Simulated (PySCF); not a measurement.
Run report: Sn⁻, atomic calculation

Sn⁻, configuration 1s2 2s2 2p6 3s2 3p6 3d10 4s2 4p6 4d10 5s2 5p3, multiplicity 4. Computed at this level: unrestricted LDA, dyall-av2z, non-relativistic, point nucleus (PySCF).

Input file:
```python
from pyscf import gto, scf, dft, mp, cc
import basis_set_exchange as bse
mol = gto.M(atom="Sn 0 0 0", charge=-1, spin=3, symmetry="D2h",
            basis=gto.basis.parse(bse.get_basis("dyall-av2z", elements=["Sn"], fmt="nwchem")))
mf = dft.UKS(mol, xc="LDA,VWN")
mf.irrep_nelec = {'Ag': (9, 9), 'B1g': (2, 2), 'B2g': (2, 2), 'B3g': (2, 2), 'B1u': (4, 3), 'B2u': (4, 3), 'B3u': (4, 3)}
mf.kernel()
```

The script is an equivalent of what the driver set up; the driver started from orbitals of its own, so the log can be shorter than this script's would be, and it computed the properties (radii, ⟨L²⟩, response) afterwards. It held the occupations shell by shell, which the script's counts by irreducible representation don't always enforce.

Hardware: 1 CPU thread, shared host.

Output (extracts):
```
damping factor = 0
level_shift factor = 0
DIIS = <class 'pyscf.scf.diis.CDIIS'>
diis_start_cycle = 1
diis_space = 10
diis_damp = 0
SCF conv_tol = 1e-09
SCF conv_tol_grad = None
number electrons alpha = 27  beta = 24
XC functionals = LDA,VWN
    P. A. M. Dirac.,  Math. Proc. Cambridge Philos. Soc. 26, 376 (1930)
    F. Bloch.,  Z. Phys. 57, 545 (1929)
    S. H. Vosko, L. Wilk, and M. Nusair.,  Can. J. Phys. 58, 1200 (1980)
cycle= 1 E= -6020.02143217923  delta_E= -0.0553  |g|= 0.0665  |ddm|= 0.458
cycle= 2 E= -6020.02113190266  delta_E= 0.0003  |g|= 0.031  |ddm|= 0.175
cycle= 3 E= -6020.02164460589  delta_E= -0.000513  |g|= 0.0305  |ddm|= 0.153
cycle= 4 E= -6020.02215000671  delta_E= -0.000505  |g|= 0.00364  |ddm|= 0.0515
cycle= 5 E= -6020.0221613273  delta_E= -1.13e-05  |g|= 0.000376  |ddm|= 0.0115
cycle= 6 E= -6020.02216153273  delta_E= -2.05e-07  |g|= 1.09e-05  |ddm|= 0.00133
cycle= 7 E= -6020.02216153276  delta_E= -3.27e-11  |g|= 2.4e-06  |ddm|= 3.1e-05
converged SCF energy = -6020.02216153276  <S^2> = 3.7505942  2S+1 = 4.0002971
```

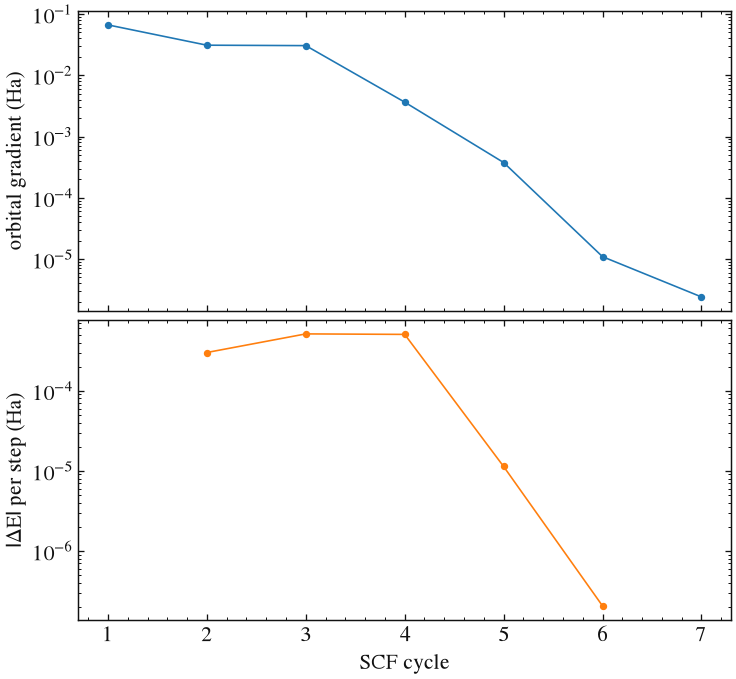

Fig. 1: Convergence: orbital gradient and change of the energy from step to step (the smallest changes aren't drawn) against the SCF cycle. The residual falls almost steadily, with no more than small rises or pauses. It goes from 0.067 to 2.4×10⁻⁶ in 7 steps.

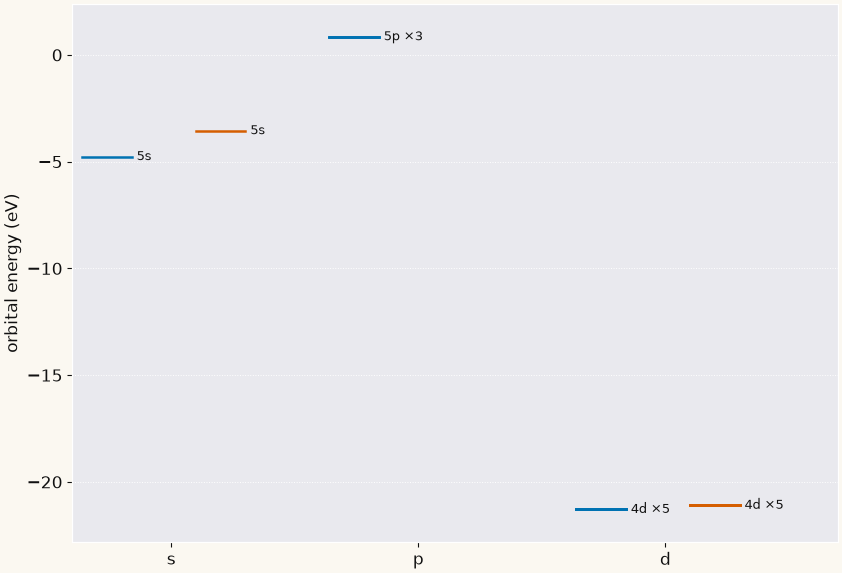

Fig. 2: Orbital energies of the mean field, from the top down to −21.3 eV, by angular momentum, α spin at the left of each column and β at the right; ×n counts the orbitals under one label. The highest filled orbital is 5p α at 0.844 eV, the lowest empty one p β at 1.93 eV. A filled level above zero isn't a property of the atom (see the remarks).

Results in brief:

- outcome: converged; a filled orbital lies above zero
- total energy: −6020.0222 hartree
- kinetic energy: 6016.5886 hartree
- ⟨S²⟩: 3.751
- SCF iterations: 7
- CPU time: 3.1 s (integrals apart)

Remarks:

The highest filled orbital (5p, 0.844 eV) lies above zero. That is common for anions, where the functional's self-interaction leaves the outer electrons unbound; only the finite basis holds them, so such levels depend on it. Relativity is left out, which matters for an atom this heavy.
